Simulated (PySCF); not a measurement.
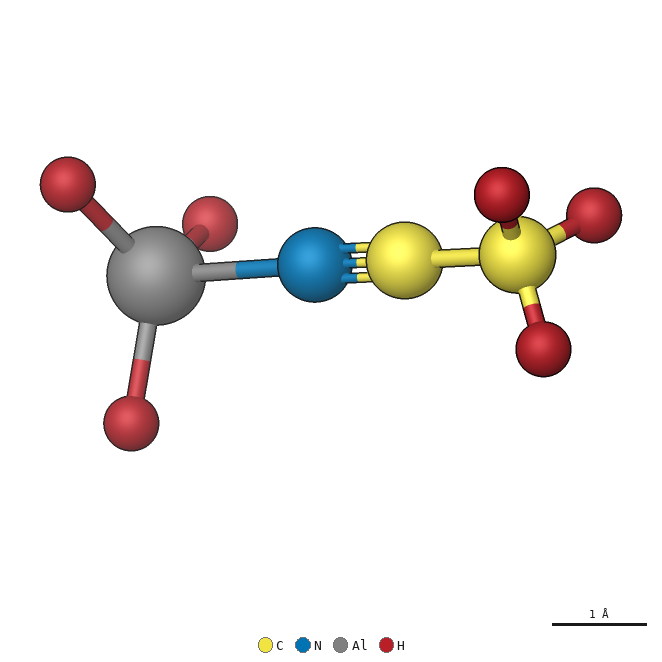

Multiple sticks mark multiple bonds (one Kekulé form).

The computed structure is the end point of a PBE0-D3(BJ)/def2-SVP optimisation. No frequency run is at hand to confirm it as a minimum.

What is the molecular formula?

C₂H₆AlN, 10 atoms: 2 carbon, 6 hydrogen, 1 aluminium and 1 nitrogen.

How many bonds of each kind are drawn?

3 C–H, 3 Al–H, 1 C–C, 1 C–N, 1 Al–N.

Write the SMILES.

CC#[N+][AlH3-]

More results for the same structure follow; atom numbers are the same in all pictures, views and colours differ.

## Geometry

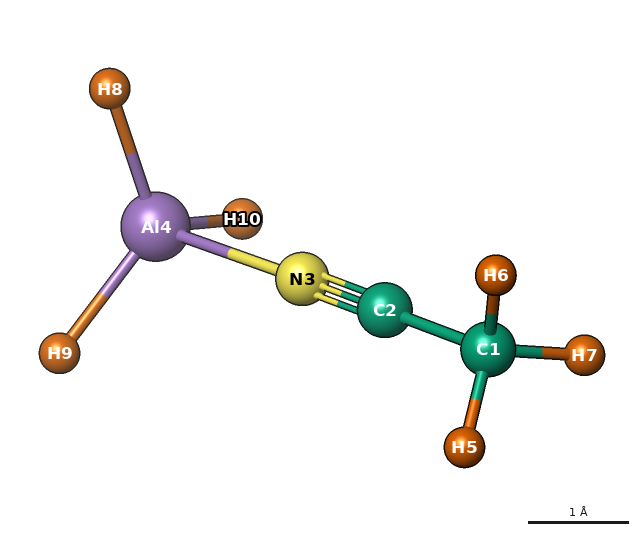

The atoms are numbered. No frequency run is at hand to confirm it as a minimum.

How are the neighbours of atom 1 arranged?

C1 has 4 neighbours (C2 at 1.45, H5 at 1.10, H6 at 1.10, H7 at 1.10 Å); the arrangement is tetrahedral.

Describe the coordination of atom 2.

C2 has 2 neighbours (C1 at 1.45, N3 at 1.15 Å); the arrangement is linear.

What is the geometry at Al4?

Al4 has 4 neighbours (N3 at 2.04, H8 at 1.60, H9 at 1.60, H10 at 1.60 Å); the arrangement is tetrahedral.

What is the geometry at N3?

N3 has 2 neighbours (C2 at 1.15, Al4 at 2.04 Å); the arrangement is linear.

## Excitation

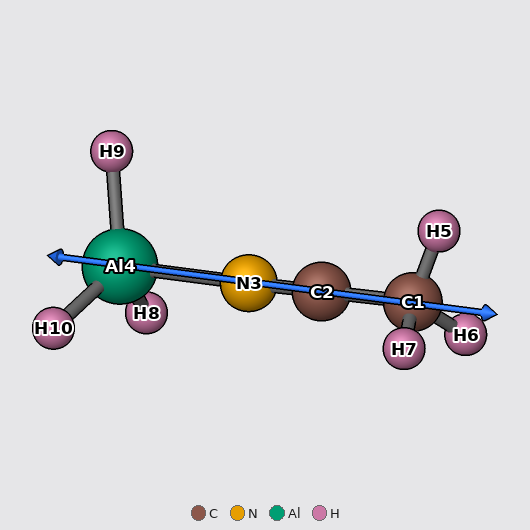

The double arrow shows the direction of the transition dipole to excited singlet state 4 (its length means nothing). No frequency run is at hand to confirm it as a minimum. Properties computed with TDDFT B3LYP/def2-SVPD, vertical, gas phase, core orbitals frozen in the response (PySCF 2.14.0).

How is the transition polarised?

Nearly parallel to the N3–Al4 bond.

Where does the transition lie, and how strong is it?

5.29 eV (235 nm), oscillator strength 0.22, of mixed character, with the largest part HOMO−1 → LUMO+1 (weight 0.36); transition dipole 3.30 D.

## Core levels

No frequency run is at hand to confirm it as a minimum. Method: delta-SCF UKS SCAN, pcX-2 on the ionised atom, pcseg-1 elsewhere, spin-free X2C (PySCF 2.14.0).

Give the core-electron binding energies (to vacuum; p and d levels without spin–orbit splitting) of C1 1s, C2 1s, N3 1s, Al4 1s, Al4 2p.

```
atom  level  binding energy (eV)
  C1     1s                293.6
  C2     1s                293.5
  N3     1s                406.7
 Al4     1s               1565.4
 Al4     2p                 79.0
```

## NMR shielding

The questions are on isotropic NMR shieldings of the H atoms. No frequency run is at hand to confirm it as a minimum. Method: GIAO PBE0/pcSseg-1 NMR shielding, non-relativistic, gas phase (PySCF 2.14.0).

Give the isotropic NMR shieldings of the H atoms atom by atom.

```json
{"atom": "H5", "σ (ppm)": "29.03"}
{"atom": "H6", "σ (ppm)": "29.04"}
{"atom": "H7", "σ (ppm)": "29.04"}
{"atom": "H8", "σ (ppm)": "27.36"}
{"atom": "H9", "σ (ppm)": "27.35"}
{"atom": "H10", "σ (ppm)": "27.36"}
```

Run times: 4 timed runs behind this (inputs of 10 atoms) took 4.5 to 13 s of wall time each, on one thread of Intel Xeon 6975P-C. For example: PBE0/pcSseg-1 NMR shielding, 4.5 s; PBE0-D3(BJ)/def2-SVP geometry optimisation, 9.3 s; TDDFT B3LYP/def2-SVPD, 12 s. This isn't a like-for-like benchmark. The hosts were shared with other jobs, which can slow a run.
